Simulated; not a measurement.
# λ, α²F and ρ(T) of CdAg in the L10 ordering, part 2 of 4

Question: is the lattice of CdAg in the L10 ordering stable, and if so, what are its coupling constant and resistivity?

DFT PBE, scalar-relativistic, plane waves, PAW.

So far. Step 2 (Relaxing cell and atoms): The largest force is now zero by symmetry and the largest stress component 0.029 GPa. Step 3 (Relaxing tightly for phonons): The largest force is now zero by symmetry and the largest stress component 6.9e-4 GPa, small enough for phonons. The relaxed cell has a = 3.162, c = 3.888 Å (conventional setting).

The structure was built from a prototype and need not be the compound's stable phase.

## Step 4: Phonons by linear response: q 2×2×1, k 6×6×4

Couplings are defined for a stable lattice alone, so phonons come first.

Input file input.yaml:

```yaml
crystal:
  lattice:
    - [3.1617800496, 0.0, 0.0]
    - [0.0, 3.1617800496, 0.0]
    - [0.0, 0.0, 3.8875370369]
  atoms:
    - { symbol: Ag, position: [0.0, 0.0, 0.0] }
    - { symbol: Cd, position: [0.5, 0.5, 0.5] }
kpoints:
  mp_grid: { grid: [6, 6, 4] }
hamiltonian:
  xc: pbe
scf:
  occupations: { method: methfessel_paxton, width: 0.2 }
output:
  eigenvalues: true
phonons:
  method: dfpt
  qmesh: [2, 2, 1]
  temperatures: { t_max: 1000, t_step: 50 }
  qpath:
    path:
      - [[0.0, 0.0, 0.0], [0.0, 0.5, 0.0], [0.5, 0.5, 0.0], [0.0, 0.0, 0.0], [0.0, 0.0, 0.5], [0.0, 0.5, 0.5], [0.5, 0.5, 0.5], [0.0, 0.0, 0.5]]
      - [[0.0, 0.5, 0.0], [0.0, 0.5, 0.5]]
      - [[0.5, 0.5, 0.0], [0.5, 0.5, 0.5]]
    npoints: 10
```

Command:

```bash
> dft run input.yaml --threads 4 --pin off --max-ram 8192MiB --backend cpu --events-out ev --progress --plain --runs-dir out
```

Numbers of over 12 decimals in the logs are rounded to 6 here.

Output:

```text
[...]
Crystal: 2 atoms, lattice volume = 38.863 Å³
Basis set: ecut = 420 eV, 781 PW (Γ), exchange–correlation on 48×48×54 points (8 copies of the dense FFT grid, shifted against one another)
Bands: 24, of which v1, the nominal top of the filled ones, is band 20 counted from 1 (19 counted from 0)
Symmetry: 16 space group operations
k-points: 30 of 144
[...]
SCF iter   1: F=—  HF=-15845.133938 eV  |F-HF|=—  |Δ(HF+E_count)|=         —  Δρ=1.30e-3  dr2=8.63e-4  ethr=1.77e-3  ⟨swp⟩=4.7  Hψ=2633  notcnv=0
[...]
SCF iter   8: F=-15845.134432 eV  HF=-15845.134432 eV  |F-HF|=1.82e-12  |Δ(HF+E_count)|=  8.19e-11  S|Δr|=    0.00e0  Δρ=1.26e-7  dr2=1.90e-12  ethr=1.00e-12  ⟨swp⟩=4.7  Hψ=3263  notcnv=0
SCF 1 converged in 8 iterations: F = -15845.134432 eV  dr2 = 1.90e-12
[...]
phonons: the bands overlap, so this run is a metal and interpolates without the dipole-dipole term. If the crystal is really an insulator or semiconductor, its LO-TO splitting is missing
NSCF: frozen V_eff on 30 k-points
[...]
DFPT response loops at q = (0, 0, 0) (fractional): preconditioner auto → Kerker (q_TF=auto, 2.730 Å⁻¹) (partly filled bands, converged f_vac=0.000); β = 1.00, the filter's whole step (`scf.mixing.beta` (0.50) is not read by the response loops under this deck's `scf.mixing.preconditioner`; to damp them name `kerker` or `kerker_dos`, under which they read `scf.mixing.beta`, and type it under 1.00, their step now; both keys bind the ground state too); Broyden in place of MSR1
[...]
SCF converged after 8 iterations
Stability not checked: this state was not tested for a lower state beside it, because cold or Methfessel-Paxton smearing, or corrected tetrahedra, fill the levels in a way that the test cannot read (fill_not_monotonic; see scf.lower_state_search)
Free energy (F): -15845.134432 eV
[...]
Internal energy: -15845.135104 eV  (E = F + TS)
E sigma→0 (E₀):  -15845.134600 eV
Entropy (-TS):   0.000673 eV (0.336 meV/atom)
Fermi energy:    15.759762 eV
[...]
--- Band table (eV; the first three rows and the last of 30) ---
  k-point 0: bands = [... 16 lower, 11.5702, 11.5702, 11.7369, 17.5230, 21.7660, 22.6372, 22.6372, 27.8655]
  k-point 1: bands = [... 16 lower, 11.3934, 11.3934, 11.7092, 14.3594, 23.7621, 23.7621, 26.0799, 27.9157]
  k-point 2: bands = [... 16 lower, 11.2251, 11.2251, 11.6814, 11.9157, 26.3120, 26.3120, 27.1127, 27.1127]
  k-point 29: bands = [... 16 lower, 11.6133, 12.1323, 18.2976, 19.3862, 19.3862, 19.7119, 19.7119, 20.3344]
--- Phonons (Γ-DFPT): 4 representative perturbations + reference (Σ response iterations 12) ---
  ASR residual: 1.770e-4 → 0.000e0 eV/Å²; symmetrization residual: 1.708e-5 eV/Å²
  ASR residual per site (eV/Å²): 1.77e-4 1.65e-5
  Γ frequencies (cm⁻¹): 0.00 0.00 0.00 101.81 101.81 136.25
--- Phonons (arbitrary-q DFPT): 3 irreducible q on the 2×2×1 mesh ---
  q = [0.0000, 0.0000, 0.0000] (star 1, of the zone-centre solve; hermiticity 9.09e-6, symmetrization 1.36e-11): -0.00 -0.00 0.00 101.81 101.81 136.25
  q = [0.0000, -0.5000, 0.0000] (star 2, 6 solved perturbations on 48 of 144 k-point pairs; hermiticity 1.56e-13, symmetrization 1.56e-13): 71.18 72.00 87.69 88.53 99.47 122.25
  q = [-0.5000, -0.5000, 0.0000] (star 1, 4 solved perturbations in 156 linear systems a pass and spin channel, the states on 48 of 144 k-point pairs; hermiticity 1.19e-5, symmetrization 9.70e-12): 57.96 57.96 91.50 95.57 137.62 137.62
  sum rule: each row above includes the acoustic sum rule's correction from the zone centre's row sums; it moved no ω² by more than (0.67 cm⁻¹)²
  mesh force constants: q→R imaginary residual 9.84e-47; ASR residual 1.770e-4 → 0.000e0 eV/Å²; symmetrization residual 9.992e-16 eV/Å²
  interpolated dispersion: 93 rows × 6 modes
  density of states and harmonic sums: on the 20×20×16 q-mesh, interpolated from the force constants of a 2×2×1 supercell (no non-analytic term)
  largest difference from the sums on the solved wave vectors: F 1.69e-1 eV, S 2.33e-4 and C_V 6.46e-5 eV/K
  zero-point energy: 0.033124 eV/cell   skipped modes (ω ≤ 0): 3   left out of the sums: 7.81e-5 of the cell's modes: C_V's classical limit lies that fraction below 3 k_B per atom; for a crystal, a wire or a layer, F and S can be off by more, and a phonons.interpolated_qmesh denser along its periods is the remedy for the sampling
```

Run time: 14 s. Hardware: 4 threads of Arm Neoverse V2, shared host; peak memory 0.51 GiB; 50 s of CPU time.

The column dr2 measures how far the density is from self-consistency, as an energy; F and HF (Harris–Foulkes) agree once it is small.

This step gave:

| Item | Value |
| --- | --- |
| zero point energy | 0.03312 eV/cell |
| share of imaginary modes in the plain interpolation between solved wavevectors | 0 |
| highest frequency, solved or plainly interpolated | 137.6 cm⁻¹ |
| Debye temperature (second moment) | 171 K |

Solved on the 2×2×1 mesh alone; all other wavevectors are interpolated, and an axis with one point has no dispersion of its own. The phonon branches at the labelled points (cm⁻¹):

```tsv
point	branch 1	branch 2	branch 3	branch 4	branch 5	branch 6
Γ	0	0	0	102	102	136
X	71	72	88	88	100	122
M	58	58	92	96	138	138
Γ	0	0	0	102	102	136
Z	71	71	73	73	95	97
R	71	72	88	88	100	122
A	92	96	97	97	114	114
Z	71	71	73	73	95	97
jump to X	71	72	88	88	100	122
R	71	72	88	88	100	122
jump to M	58	58	92	96	138	138
A	92	96	97	97	114	114
```

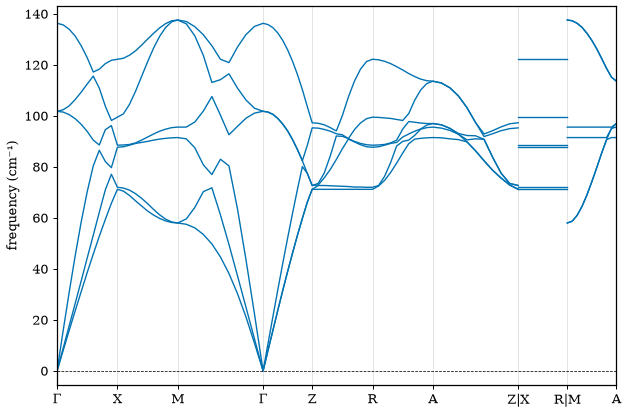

Phonon branches along the path.

Lowest modes at the softest wavevector of the mesh. Modes at q = (0.500, 0.500, 0.000), with each element's share of the kinetic energy:

```tsv
mode	frequency (cm⁻¹)	Ag %	Cd %
1	58.0	61	39
2	58.0	61	39
3	91.5	0	100
4	95.6	100	0
5	137.6	39	61
6	137.6	39	61
```

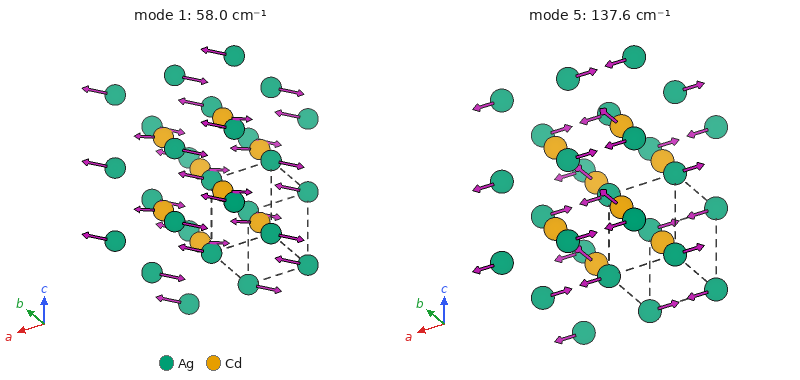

Displacement patterns of modes 1 and 5 at q = (0.500, 0.500, 0.000); arrows are exaggerated. 2×2×2 cells are drawn. Some periodic images of atoms are drawn too.

Among the solved wavevectors the lowest mode, translations apart, is 58 cm⁻¹, so these are real on this k mesh.

## Step 5: Coupling and resistivity: q 2×2×1, k 6×6×4, scattering 8×8×8

A first run on coarse meshes.

input.yaml, as its differences from that of step 4:

```diff
@@ -26 +26,5 @@
     npoints: 10
+  electrical_resistivity:
+    mesh: [8, 8, 8]
+    temperatures: [20.0, 50.0, 77.0, 100.0, 150.0, 200.0, 300.0, 400.0, 600.0, 800.0]
+  electron_occupations: "off"
```

Output:

```text
[...]
Crystal: 2 atoms, lattice volume = 38.863 Å³
Basis set: ecut = 420 eV, 781 PW (Γ), exchange–correlation on 48×48×54 points (8 copies of the dense FFT grid, shifted against one another)
Bands: 24, of which v1, the nominal top of the filled ones, is band 20 counted from 1 (19 counted from 0)
Symmetry: 16 space group operations
k-points: 30 of 144
[...]
SCF iter   1: F=—  HF=-15845.133938 eV  |F-HF|=—  |Δ(HF+E_count)|=         —  Δρ=1.30e-3  dr2=8.63e-4  ethr=1.77e-3  ⟨swp⟩=4.7  Hψ=2633  notcnv=0
[...]
SCF iter   8: F=-15845.134432 eV  HF=-15845.134432 eV  |F-HF|=1.82e-12  |Δ(HF+E_count)|=  8.19e-11  S|Δr|=    0.00e0  Δρ=1.26e-7  dr2=1.90e-12  ethr=1.00e-12  ⟨swp⟩=4.7  Hψ=3263  notcnv=0
SCF 1 converged in 8 iterations: F = -15845.134432 eV  dr2 = 1.90e-12
[...]
SCF iter   1: F=—  HF=-15845.133938 eV  |F-HF|=—  |Δ(HF+E_count)|=         —  Δρ=1.30e-3  dr2=8.63e-4  ethr=1.77e-3  ⟨swp⟩=4.7  Hψ=2633  notcnv=0
[...]
SCF iter   8: F=-15845.134432 eV  HF=-15845.134432 eV  |F-HF|=0.00e0  |Δ(HF+E_count)|=  8.19e-11  S|Δr|=    0.00e0  Δρ=1.26e-7  dr2=1.90e-12  ethr=1.00e-12  ⟨swp⟩=1.8  Hψ=1905  notcnv=0
SCF 2 converged in 8 iterations: F = -15845.134432 eV  dr2 = 1.90e-12
[...]
SCF converged after 8 iterations
[...]
Free energy (F): -15845.134432 eV
[...]
Internal energy: -15845.135104 eV  (E = F + TS)
E sigma→0 (E₀):  -15845.134600 eV
Entropy (-TS):   0.000673 eV (0.336 meV/atom)
Fermi energy:    15.759762 eV
[...]
--- Band table (eV; the first three rows and the last of 30) ---
  k-point 0: bands = [... 16 lower, 11.5702, 11.5702, 11.7369, 17.5230, 21.7660, 22.6372, 22.6372, 27.8655]
  k-point 1: bands = [... 16 lower, 11.3934, 11.3934, 11.7092, 14.3594, 23.7621, 23.7621, 26.0799, 27.9157]
  k-point 2: bands = [... 16 lower, 11.2251, 11.2251, 11.6814, 11.9157, 26.3120, 26.3120, 27.1127, 27.1127]
  k-point 29: bands = [... 16 lower, 11.6133, 12.1323, 18.2976, 19.3862, 19.3862, 19.7119, 19.7119, 20.3344]
[...]
ASR residual: 3.609e-5 → 0.000e0 eV/Å²; symmetrization residual: 3.478e-7 eV/Å²
  ASR residual per site (eV/Å²): 2.07e-5 3.61e-5
  Γ frequencies (cm⁻¹): 0.00 0.00 0.00 101.81 101.81 136.25
--- Phonons (arbitrary-q DFPT): 3 irreducible q on the 2×2×1 mesh ---
[...]
interpolated dispersion: 93 rows × 6 modes
[...]
--- Electrical resistivity: potentials and phonons of a 2×2×1 supercell ---
  scattering by harmonic phonons alone, with no dipole-dipole term; scattering by other electrons, impurities, surfaces and spin disorder is left out, and so is spin–orbit coupling
  the resistivity is that of a variational response, whose dependence on the energy is improved iteratively
  at the Fermi level of each mesh (of a tensor a third of its trace):
           mesh   spin    states/(eV spin)  plasma energy (eV)         λ      λ_tr    ħω_log (meV)
          8×8×8                     0.2739              8.3967    0.2441    0.2342          10.230
          4×4×4                     0.2589              7.2069    0.2177    0.2215          10.779
  resistivity on the deck's mesh, µΩ·cm:
     T (K)       trace/3  mesh converged            xx            yy            zz    lowest order   relaxation time
     20.00     2.0097e-2              no     2.1325e-2     2.1325e-2     1.7640e-2       3.3521e-2         2.1767e-2
     50.00     3.8060e-1              no     4.0584e-1     4.0584e-1     3.3012e-1       4.2034e-1         3.8707e-1
     77.00     8.1457e-1              no     8.7294e-1     8.7294e-1     6.9783e-1       8.4129e-1         8.3830e-1
    100.00      1.1688e0              no      1.2547e0      1.2547e0     9.9690e-1        1.1885e0          1.2083e0
    150.00      1.8979e0              no      2.0401e0      2.0401e0      1.6134e0        1.9133e0          1.9689e0
    200.00      2.6004e0              no      2.7963e0      2.7963e0      2.2085e0        2.6169e0          2.7008e0
    300.00      3.9775e0              no      4.2776e0      4.2776e0      3.3772e0        3.9997e0          4.1341e0
    400.00      5.3420e0              no      5.7444e0      5.7444e0      4.5371e0        5.3712e0          5.5535e0
    600.00      8.0638e0              no      8.6684e0      8.6684e0      6.8546e0        8.1082e0          8.3830e0
    800.00      1.0789e1              no      1.1594e1      1.1594e1      9.1793e0        1.0850e1          1.1214e1
  mean free path at 20 K (of a tensor a third of its trace): 6092 nm by what each carries, 4969 by the Fermi surface alone
[...]
the resistivity times a path that all electrons share, by the Fermi surface of the deck's mesh alone (a third of the trace): 9.989e-16 Ω·m²
  not converged in the mesh (λ; λ_tr; the resistivity at 20 K by 49.73 %; the resistivity at 50 K by 76.20 %; the resistivity at 77 K by 83.63 %; the resistivity at 100 K by 85.91 %; the resistivity at 150 K by 87.58 %; the resistivity at 200 K by 88.08 %; the resistivity at 300 K by 88.28 %; the resistivity at 400 K by 88.10 %; the resistivity at 600 K by 87.40 %; the resistivity at 800 K by 86.76 %): between neighb [...]
  vibrations of 4 cells: unjudged by the run; compare a larger repeat
  the changes of the potential over all sites missed a rigid shift's by 0.00 % (the site terms' by 0.03 %)
  between the force constants' wavevectors the phonons are obtained by Fourier interpolation alone: phonons.electron_occupations is off
```

Wall time 30 s (4 threads); peak memory 0.61 GiB.

This step gave:

| Item | Value |
| --- | --- |
| resistivity at 300 K | 3.977 μΩ cm, mean of the axes |
| coupling constant λ | 0.2441 |
| density of states at the Fermi level | 0.2739 states/eV a spin and cell |
| log mean phonon energy ħω_log | 10.23 meV |
| transport coupling constant λ_tr | 0.2368, 0.2368, 0.2289 (xx, yy, zz) |
| Drude plasma energy | 8.092, 8.092, 8.976 eV (xx, yy, zz) |
| resistivity times mean free path | 10.63, 10.63, 8.714 × 10⁻¹⁶ Ω m² (xx, yy, zz) |
| second-moment phonon energy ħω₂ | 11.03 meV, from the broadened α²F curve |
| coupling λ by branch | 0.0485, 0.0467, 0.0442, 0.0343, 0.0348, 0.0357 (branches by rank of frequency) |

Phonon-limited, linearised Boltzmann equation on a 8x8x8 mesh. Table of resistivity by temperature; values in μΩ cm:

```tsv
temperature (K)	along x	along z
20	0.0213	0.0176
50	0.406	0.330
77	0.873	0.698
100	1.25	0.997
150	2.04	1.61
200	2.80	2.21
300	4.28	3.38
400	5.74	4.54
600	8.67	6.86
800	11.6	9.18
```

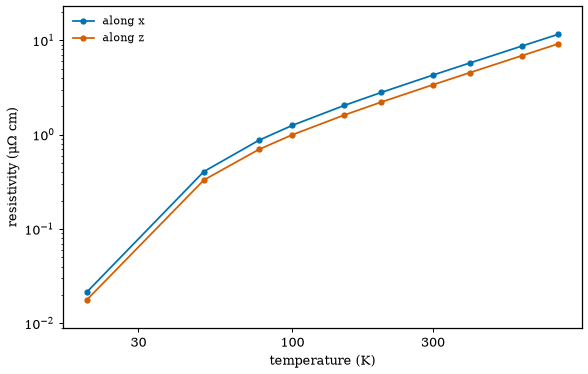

Resistivity against temperature.

By its own test the run is not converged in the mesh. λ = 0.244 and 3.98 μΩ cm at 300 K. The run's own test puts 88 % between its two finest meshes on the component of the resistivity at 300 K that moves most, so it is not converged. By the run's own test λ moves by 11 % between its two finest scattering meshes.

## Step 6: Coupling and resistivity: q 2×2×2, k 8×8×6, scattering 12×12×8

The next rung changes the q mesh, which sets the reach of the force constants and couplings; the k mesh of the density and its response; the scattering mesh, which samples the Fermi surface.

input.yaml, the sections that differ from step 5:

```yaml
kpoints:
  mp_grid: { grid: [8, 8, 6] }
phonons:
  method: dfpt
  qmesh: [2, 2, 2]
  temperatures: { t_max: 1000, t_step: 50 }
  qpath:
    path:
      - [[0.0, 0.0, 0.0], [0.0, 0.5, 0.0], [0.5, 0.5, 0.0], [0.0, 0.0, 0.0], [0.0, 0.0, 0.5], [0.0, 0.5, 0.5], [0.5, 0.5, 0.5], [0.0, 0.0, 0.5]]
      - [[0.0, 0.5, 0.0], [0.0, 0.5, 0.5]]
      - [[0.5, 0.5, 0.0], [0.5, 0.5, 0.5]]
    npoints: 10
  electrical_resistivity:
    mesh: [12, 12, 8]
    temperatures: [20.0, 50.0, 77.0, 100.0, 150.0, 200.0, 300.0, 400.0, 600.0, 800.0]
# crystal, hamiltonian, scf, output: as in step 5
```

Output:

```text
[...]
Crystal: 2 atoms, lattice volume = 38.863 Å³
Basis set: ecut = 420 eV, 781 PW (Γ), exchange–correlation on 48×48×54 points (8 copies of the dense FFT grid, shifted against one another)
Bands: 24, of which v1, the nominal top of the filled ones, is band 20 counted from 1 (19 counted from 0)
Symmetry: 16 space group operations
k-points: 60 of 384
[...]
800.00      1.4955e1              no      1.4569e1      1.4569e1      1.5729e1        1.5479e1          1.4558e1
[...]
Hall coefficient in a weak field at 20 K (a third of the trace): -1.673e-11 m³/C (how far it moves between the two finest meshes is not known); by each state's relaxation time: -2.895e-11 m³/C; by a constant relaxation time: -2.230e-11 m³/C
[...]
vibrations of 8 cells: unjudged by the run; compare a larger repeat
[...]
[key lines of the parts left out:]
SCF converged after 8 iterations
Free energy (F): -15845.123860 eV
Fermi energy:    15.788831 eV
```

Run time: 85 s. Hardware: 4 threads; peak memory 0.63 GiB; 5.3 min of CPU time.

Numbers from this step:

* zero point energy: 0.03188 eV/cell
* highest frequency, solved or plainly interpolated: 148.8 cm⁻¹
* Debye temperature (second moment): 170 K
* resistivity at 300 K: 5.571 μΩ cm, mean of the axes
* coupling constant λ: 0.3195
* density of states at the Fermi level: 0.2673 states/eV a spin and cell
* log mean phonon energy ħω_log: 7.195 meV
* transport coupling constant λ_tr: 0.3094, 0.3094, 0.3563 (xx, yy, zz)
* Drude plasma energy: 8.161, 8.161, 8.288 eV (xx, yy, zz)
* resistivity times mean free path: 10.32, 10.32, 10.19 × 10⁻¹⁶ Ω m² (xx, yy, zz)
* second-moment phonon energy ħω₂: 9.663 meV, from the broadened α²F curve
* coupling λ by branch: 0.103, 0.0582, 0.0533, 0.041, 0.0335, 0.0303 (branches by rank of frequency)

By its own test the run is not converged in the mesh. λ = 0.320 and 5.57 μΩ cm at 300 K, against 0.244 and 3.98 in the run with q 2×2×1, k 6×6×4, scattering 8×8×8 (+30.9 % and +40.1 %). N(E_F) moves by -2.4 % and the coupling-weighted phonon energy by -12.4 %; λ goes as N/ω², which would give +27.2 % if the matrix elements stayed. The run's own test puts 53 % between its two finest meshes on the component of the resistivity at 300 K that moves most, more than that change.

(Continued in part 3 of 4.)

[Logs are printed without paths, hosts, clocks, repeated set-up lines and the standing remarks that a program may print on its own settings, such as how far it seeks lower states.]

[Hosts, paths, dates, database ids (printed as entryN), source tags and the programs' standing remarks are cut or masked in the printed files.]
